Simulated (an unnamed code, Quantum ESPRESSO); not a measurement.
# Ballistic transmission: 3 layers of hexagonal BN between Cu(111) leads, 2.3 Å off each face, part 2 of 4

Aim: the zero-bias transmission with pwcond for this junction: 3 layers of hexagonal BN between Cu(111) leads, 2.3 Å off each face.

Quantum ESPRESSO 7.5; plane-wave DFT, LDA, GBRV ultrasoft pseudopotentials; cross-check by the unnamed code with PAW datasets.

So far. Step 2 (Self-consistent run): The run needed 56 iterations to bring the estimated error under 1e-07 Ry; the largest force on any atom, held or free, is 1.25 eV/Å.

## 3. The open system

Level of this step: transmission by pwcond, lead and junction from one cell; plane-wave DFT, LDA, GBRV ultrasoft pseudopotentials (Quantum ESPRESSO).

prefixt takes both regions from one run: the lead from 0 to bdl, the scattering region from bdl to bds (units of alat). ikind = 1 puts the same lead on both sides. The program's T_tot counts both spins in a run without spin; the tables below give T per spin.

Input file cond.in:

```
&inputcond
  outdir = './out'
  prefixt = 'scf'
  tran_file = 'cond.dat'
  bdl = 2.4494897430
  bds = 14.1726965302
  ikind = 1
  ewind = 4.0
  epsproj = 1e-05
  nz1 = 7
  energy0 = 0.4
  denergy = -0.4
/
19
  0.00000000 0.00000000 0.00694444
  0.00000000 0.08333333 0.04166667
  0.00000000 0.16666667 0.04166667
  0.00000000 0.25000000 0.04166667
  0.00000000 0.33333333 0.04166667
  0.00000000 0.41666667 0.04166667
  0.00000000 0.50000000 0.02083333
  0.08333333 0.16666667 0.04166667
  0.08333333 0.25000000 0.08333333
  0.08333333 0.33333333 0.08333333
  0.08333333 0.41666667 0.08333333
  0.08333333 0.50000000 0.08333333
  0.16666667 0.33333333 0.04166667
  0.16666667 0.41666667 0.08333333
  0.16666667 0.50000000 0.08333333
  0.16666667 0.58333333 0.04166667
  0.25000000 0.50000000 0.04166667
  0.25000000 0.58333333 0.08333333
  0.33333333 0.66666667 0.01388889
3
```

Started as:

```
OMP_NUM_THREADS=1 mpirun -n 4 pwcond.x -in cond.in > cond.out
```

Log:

```text
[banner, memory and clock lines left out]
Program PWCOND v.7.5 starts

          URL

     ./out/scf.save/

     IMPORTANT: XC functional enforced from input :
     Exchange-correlation= PZ
                           (   1   1   0   0   0   0   0)
     Any further DFT definition will be discarded
     Please, verify this is what you really want

     Check: negative core charge=   -0.000001
     Reading collected, re-writing distributed wavefunctions

===== INPUT FILE containing all the regions =====

     GEOMETRY:

     lattice parameter (alat)  =       4.8639  a.u.
     the volume                =    1412.3388 (a.u.)^3
     the cross section         =      20.4881 (a.u.)^2
     l of the unit cell        =      14.1727 (alat)
     number of atoms/cell      =           19
     number of atomic types    =            3

     crystal axes: (cart. coord. in units of alat)
               a(1) = (  1.0000  0.0000  0.0000 )
               a(2) = (  0.5000  0.8660  0.0000 )
               a(3) = (  0.0000  0.0000 14.1727 )

   Cartesian axes

     site n.     atom                  positions (alat units)
          1        Cu     tau(  1)=(  0.0000  0.0000 14.1727  )
          2        Cu     tau(  2)=(  0.5000  0.2887  0.8165  )
          3        Cu     tau(  3)=(  1.0000  0.5774  1.6330  )
          4        Cu     tau(  4)=(  0.0000  0.0000  2.4495  )
          5        Cu     tau(  5)=(  0.5000  0.2887  3.2660  )
          6        Cu     tau(  6)=(  1.0000  0.5774  4.0825  )
          7        B      tau(  7)=(  1.0000  0.5774  4.9761  )
          8        N      tau(  8)=(  0.0000  0.0000  4.9761  )
          9        B      tau(  9)=(  0.0000  0.0000  6.2699  )
         10        N      tau( 10)=(  1.0000  0.5774  6.2699  )
         11        B      tau( 11)=(  1.0000  0.5774  7.5636  )
         12        N      tau( 12)=(  0.0000  0.0000  7.5636  )
         13        Cu     tau( 13)=(  1.0000  0.5774  8.4572  )
         14        Cu     tau( 14)=(  0.0000  0.0000  9.2737  )
         15        Cu     tau( 15)=(  0.5000  0.2887 10.0902  )
         16        Cu     tau( 16)=(  1.0000  0.5774 10.9067  )
         17        Cu     tau( 17)=(  0.0000  0.0000 11.7232  )
         18        Cu     tau( 18)=(  0.5000  0.2887 12.5397  )
         19        Cu     tau( 19)=(  1.0000  0.5774 13.3562  )

     nr1s                      =           20
     nr2s                      =           20
     nr3s                      =          288
     nr1sx                     =           20
     nr2sx                     =           20
     nr3sx                     =          288
     nr1                       =           24
     nr2                       =           24
     nr3                       =          320
     nr1x                      =           24
     nr2x                      =           24
     nr3x                      =          320

 _______________________________
  Radii of nonlocal spheres:

     type       ibeta     ang. mom.          radius (alat units)
       Cu         1         0                    0.3212
       Cu         2         0                    0.3212
       Cu         3         1                    0.3212
       Cu         4         1                    0.3212
       Cu         5         2                    0.3212
       Cu         6         2                    0.3212
       B          1         0                    0.2572
       B          2         0                    0.2572
       B          3         1                    0.2572
       B          4         1                    0.2572
       N          1         0                    0.2485
       N          2         0                    0.2485
       N          3         1                    0.2485
       N          4         1                    0.2485
----- General information -----

--- T calc. with identical leads (ikind=1) ---

     nrx                       =           20
     nry                       =           20
     nz1                       =            7

     energy0               =         4.0E-01
     denergy               =        -4.0E-01
     nenergy               =          3
     ecut2d                =         4.0E+01
     ewind                 =         4.0E+00
     epsproj               =         1.0E-05

     number of k_|| points=   19
                       cryst. coord.
        k(    1) = (   0.0000000   0.0000000), wk =   0.0069444
        k(    2) = (   0.0000000   0.0833333), wk =   0.0416667
        k(    3) = (   0.0000000   0.1666667), wk =   0.0416667
        k(    4) = (   0.0000000   0.2500000), wk =   0.0416667
        k(    5) = (   0.0000000   0.3333333), wk =   0.0416667
        k(    6) = (   0.0000000   0.4166667), wk =   0.0416667
        k(    7) = (   0.0000000   0.5000000), wk =   0.0208333
        k(    8) = (   0.0833333   0.1666667), wk =   0.0416667
        k(    9) = (   0.0833333   0.2500000), wk =   0.0833333
        k(   10) = (   0.0833333   0.3333333), wk =   0.0833333
        k(   11) = (   0.0833333   0.4166667), wk =   0.0833333
        k(   12) = (   0.0833333   0.5000000), wk =   0.0833333
        k(   13) = (   0.1666667   0.3333333), wk =   0.0416667
        k(   14) = (   0.1666667   0.4166667), wk =   0.0833333
        k(   15) = (   0.1666667   0.5000000), wk =   0.0833333
        k(   16) = (   0.1666667   0.5833333), wk =   0.0416667
        k(   17) = (   0.2500000   0.5000000), wk =   0.0416667
        k(   18) = (   0.2500000   0.5833333), wk =   0.0833333
        k(   19) = (   0.3333333   0.6666667), wk =   0.0138889
----- Information about left/right lead -----

     nocros                   =           18
     noins                    =           36
     norb                     =           72
     norbf                    =          246
     nrz                      =           50

      iorb      type   ibeta   ang. mom.   m       position (alat)
        1        1       1        0        1   taunew(   1)=(  0.0000  0.0000  0.0000)
        2        1       2        0        1   taunew(   2)=(  0.0000  0.0000  0.0000)
        3        1       3        1        1   taunew(   3)=(  0.0000  0.0000  0.0000)
        4        1       3        1        2   taunew(   4)=(  0.0000  0.0000  0.0000)
        5        1       3        1        3   taunew(   5)=(  0.0000  0.0000  0.0000)
        6        1       4        1        1   taunew(   6)=(  0.0000  0.0000  0.0000)
        7        1       4        1        2   taunew(   7)=(  0.0000  0.0000  0.0000)
        8        1       4        1        3   taunew(   8)=(  0.0000  0.0000  0.0000)
        9        1       5        2        1   taunew(   9)=(  0.0000  0.0000  0.0000)
[...]
182        1       4        1        3   taunew( 182)=(  0.0000  0.0000  9.2737)
      183        1       5        2        1   taunew( 183)=(  0.0000  0.0000  9.2737)
      184        1       5        2        2   taunew( 184)=(  0.0000  0.0000  9.2737)
      185        1       5        2        3   taunew( 185)=(  0.0000  0.0000  9.2737)
      186        1       5        2        4   taunew( 186)=(  0.0000  0.0000  9.2737)
      187        1       5        2        5   taunew( 187)=(  0.0000  0.0000  9.2737)
      188        1       6        2        1   taunew( 188)=(  0.0000  0.0000  9.2737)
      189        1       6        2        2   taunew( 189)=(  0.0000  0.0000  9.2737)
      190        1       6        2        3   taunew( 190)=(  0.0000  0.0000  9.2737)
      191        1       6        2        4   taunew( 191)=(  0.0000  0.0000  9.2737)
      192        1       6        2        5   taunew( 192)=(  0.0000  0.0000  9.2737)
      193        1       1        0        1   taunew( 193)=(  0.5000  0.2887 10.0902)
      194        1       2        0        1   taunew( 194)=(  0.5000  0.2887 10.0902)
      195        1       3        1        1   taunew( 195)=(  0.5000  0.2887 10.0902)
      196        1       3        1        2   taunew( 196)=(  0.5000  0.2887 10.0902)
      197        1       3        1        3   taunew( 197)=(  0.5000  0.2887 10.0902)
      198        1       4        1        1   taunew( 198)=(  0.5000  0.2887 10.0902)
      199        1       4        1        2   taunew( 199)=(  0.5000  0.2887 10.0902)
      200        1       4        1        3   taunew( 200)=(  0.5000  0.2887 10.0902)
      201        1       5        2        1   taunew( 201)=(  0.5000  0.2887 10.0902)
      202        1       5        2        2   taunew( 202)=(  0.5000  0.2887 10.0902)
      203        1       5        2        3   taunew( 203)=(  0.5000  0.2887 10.0902)
      204        1       5        2        4   taunew( 204)=(  0.5000  0.2887 10.0902)
      205        1       5        2        5   taunew( 205)=(  0.5000  0.2887 10.0902)
      206        1       6        2        1   taunew( 206)=(  0.5000  0.2887 10.0902)
      207        1       6        2        2   taunew( 207)=(  0.5000  0.2887 10.0902)
      208        1       6        2        3   taunew( 208)=(  0.5000  0.2887 10.0902)
      209        1       6        2        4   taunew( 209)=(  0.5000  0.2887 10.0902)
      210        1       6        2        5   taunew( 210)=(  0.5000  0.2887 10.0902)
      211        1       1        0        1   taunew( 211)=(  1.0000  0.5774 10.9067)
      212        1       2        0        1   taunew( 212)=(  1.0000  0.5774 10.9067)
      213        1       3        1        1   taunew( 213)=(  1.0000  0.5774 10.9067)
      214        1       3        1        2   taunew( 214)=(  1.0000  0.5774 10.9067)
      215        1       3        1        3   taunew( 215)=(  1.0000  0.5774 10.9067)
      216        1       4        1        1   taunew( 216)=(  1.0000  0.5774 10.9067)
      217        1       4        1        2   taunew( 217)=(  1.0000  0.5774 10.9067)
      218        1       4        1        3   taunew( 218)=(  1.0000  0.5774 10.9067)
      219        1       5        2        1   taunew( 219)=(  1.0000  0.5774 10.9067)
      220        1       5        2        2   taunew( 220)=(  1.0000  0.5774 10.9067)
      221        1       5        2        3   taunew( 221)=(  1.0000  0.5774 10.9067)
      222        1       5        2        4   taunew( 222)=(  1.0000  0.5774 10.9067)
      223        1       5        2        5   taunew( 223)=(  1.0000  0.5774 10.9067)
      224        1       6        2        1   taunew( 224)=(  1.0000  0.5774 10.9067)
      225        1       6        2        2   taunew( 225)=(  1.0000  0.5774 10.9067)
      226        1       6        2        3   taunew( 226)=(  1.0000  0.5774 10.9067)
      227        1       6        2        4   taunew( 227)=(  1.0000  0.5774 10.9067)
      228        1       6        2        5   taunew( 228)=(  1.0000  0.5774 10.9067)
      229        1       1        0        1   taunew( 229)=(  0.0000  0.0000 11.7232)
      230        1       2        0        1   taunew( 230)=(  0.0000  0.0000 11.7232)
      231        1       3        1        1   taunew( 231)=(  0.0000  0.0000 11.7232)
      232        1       3        1        2   taunew( 232)=(  0.0000  0.0000 11.7232)
      233        1       3        1        3   taunew( 233)=(  0.0000  0.0000 11.7232)
      234        1       4        1        1   taunew( 234)=(  0.0000  0.0000 11.7232)
      235        1       4        1        2   taunew( 235)=(  0.0000  0.0000 11.7232)
      236        1       4        1        3   taunew( 236)=(  0.0000  0.0000 11.7232)
      237        1       5        2        1   taunew( 237)=(  0.0000  0.0000 11.7232)
      238        1       5        2        2   taunew( 238)=(  0.0000  0.0000 11.7232)
      239        1       5        2        3   taunew( 239)=(  0.0000  0.0000 11.7232)
      240        1       5        2        4   taunew( 240)=(  0.0000  0.0000 11.7232)
      241        1       5        2        5   taunew( 241)=(  0.0000  0.0000 11.7232)
      242        1       6        2        1   taunew( 242)=(  0.0000  0.0000 11.7232)
      243        1       6        2        2   taunew( 243)=(  0.0000  0.0000 11.7232)
      244        1       6        2        3   taunew( 244)=(  0.0000  0.0000 11.7232)
      245        1       6        2        4   taunew( 245)=(  0.0000  0.0000 11.7232)
      246        1       6        2        5   taunew( 246)=(  0.0000  0.0000 11.7232)
 ngper, shell number =           61           9
 ngper, n2d =           61          55
---  E-Ef =    0.4000000  k =    0.0000000   0.0000000
---  ie =          1  ik =          1
 Nchannels of the left tip =            0
 Right moving states:
   k1(2pi/a)   k2(2pi/a)   E-Ef (eV)
 Left moving states:
   k1(2pi/a)   k2(2pi/a)   E-Ef (eV)

 to transmit
          E-Ef(ev), T =    0.4000000   0.0000000
---  E-Ef =    0.0000000  k =    0.0000000   0.0000000
---  ie =          2  ik =          1
 Nchannels of the left tip =            0
 Right moving states:
   k1(2pi/a)   k2(2pi/a)   E-Ef (eV)
 Left moving states:
   k1(2pi/a)   k2(2pi/a)   E-Ef (eV)

 to transmit
          E-Ef(ev), T =    0.0000000   0.0000000
---  E-Ef =   -0.4000000  k =    0.0000000   0.0000000
---  ie =          3  ik =          1
 Nchannels of the left tip =            0
 Right moving states:
   k1(2pi/a)   k2(2pi/a)   E-Ef (eV)
 Left moving states:
   k1(2pi/a)   k2(2pi/a)   E-Ef (eV)

 to transmit
          E-Ef(ev), T =   -0.4000000   0.0000000
 ngper, shell number =           61          35
 ngper, n2d =           61          60
[... further energies and points left out ...]
---  E-Ef =    0.4000000  k =    0.3333333   0.6666667
---  ie =          1  ik =         19
 Nchannels of the left tip =            0
 Right moving states:
   k1(2pi/a)   k2(2pi/a)   E-Ef (eV)
 Left moving states:
   k1(2pi/a)   k2(2pi/a)   E-Ef (eV)

 to transmit
          E-Ef(ev), T =    0.4000000   0.0000000
---  E-Ef =    0.0000000  k =    0.3333333   0.6666667
---  ie =          2  ik =         19
 Nchannels of the left tip =            0
 Right moving states:
   k1(2pi/a)   k2(2pi/a)   E-Ef (eV)
 Left moving states:
   k1(2pi/a)   k2(2pi/a)   E-Ef (eV)

 to transmit
          E-Ef(ev), T =    0.0000000   0.0000000
---  E-Ef =   -0.4000000  k =    0.3333333   0.6666667
---  ie =          3  ik =         19
 Nchannels of the left tip =            0
 Right moving states:
   k1(2pi/a)   k2(2pi/a)   E-Ef (eV)
 Left moving states:
   k1(2pi/a)   k2(2pi/a)   E-Ef (eV)

 to transmit
          E-Ef(ev), T =   -0.4000000   0.0000000
   T_tot     0.40000      0.25688E-02
   T_tot     0.00000      0.15727E-02
   T_tot    -0.40000      0.16284E-02

Note: The following floating-point exceptions are signalling: IEEE_UNDERFLOW_FLAG
Note: The following floating-point exceptions are signalling: IEEE_UNDERFLOW_FLAG
Note: The following floating-point exceptions are signalling: IEEE_UNDERFLOW_FLAG
Note: The following floating-point exceptions are signalling: IEEE_UNDERFLOW_FLAG
```

This step gave:

| Item | Value |
| --- | --- |
| lead channels at the Fermi level, one spin | 0.7708 |
| transmission at the Fermi level, one spin | 7.86e-4 |
| conductance | 7.86e-4 G₀ |

Per spin; mean over the k mesh across the current. Table of open channels, zone mean by energy, zero at the Fermi level:

```
energy (eV)  open channels, zone mean
     -0.400                     0.812
      0.000                     0.771
      0.400                     0.812
```

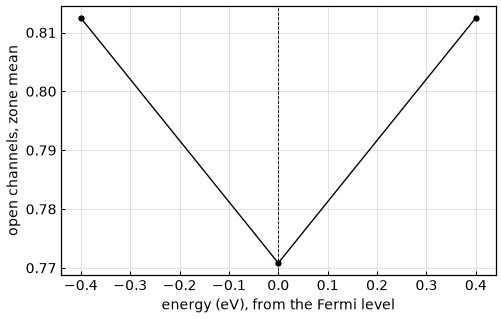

Open channels, zone mean, plotted against energy.

Per spin; mean over the k mesh across the current. The transmission, zone mean by energy, zero at the Fermi level:

```
energy (eV)  transmission, zone mean
     -0.400                   8.1e-4
      0.000                   7.9e-4
      0.400                  0.00128
```

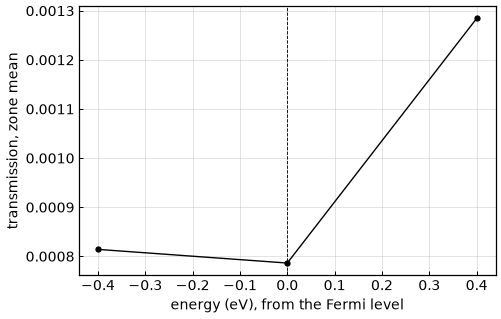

Transmission, zone mean against energy.

At 0.000 eV; k in fractions of b1, b2. Transmission by k point:

```
     k1       k2    weight         t  channels
      0        0  0.006944         0         0
      0  0.08333   0.04167         0         0
      0   0.1667   0.04167  0.003393         1
      0     0.25   0.04167  0.001261         1
      0   0.3333   0.04167   1.50e-4         1
      0   0.4167   0.04167   1.05e-4         1
      0      0.5   0.02083  0.004654         1
0.08333   0.1667   0.04167  0.003761         1
0.08333     0.25   0.08333  0.001822         1
0.08333   0.3333   0.08333   4.49e-4         1
0.08333   0.4167   0.08333   2.35e-6         1
0.08333      0.5   0.08333  0.001345         1
 0.1667   0.3333   0.04167   5.74e-4         1
 0.1667   0.4167   0.08333   2.89e-5         1
 0.1667      0.5   0.08333   3.10e-6         1
 0.1667   0.5833   0.04167         0         0
   0.25      0.5   0.04167         0         0
   0.25   0.5833   0.08333         0         0
 0.3333   0.6667   0.01389         0         0
```

At no point does T exceed the number of channels.

(Continued in part 3 of 4.)

[Logs are printed without paths, hosts, clocks, repeated set-up lines and the standing remarks that a program may print on its own settings, such as how far it seeks lower states.]

[Hosts, paths, dates, database ids (printed as entryN), source tags and the programs' standing remarks are cut or masked in the printed files.]

[Maps of the electrostatic potential energy from the unnamed code leave out the sawtooth potential of an applied field or a dipole correction, so their vacuum need not be flat; planar profiles and work functions include it.]
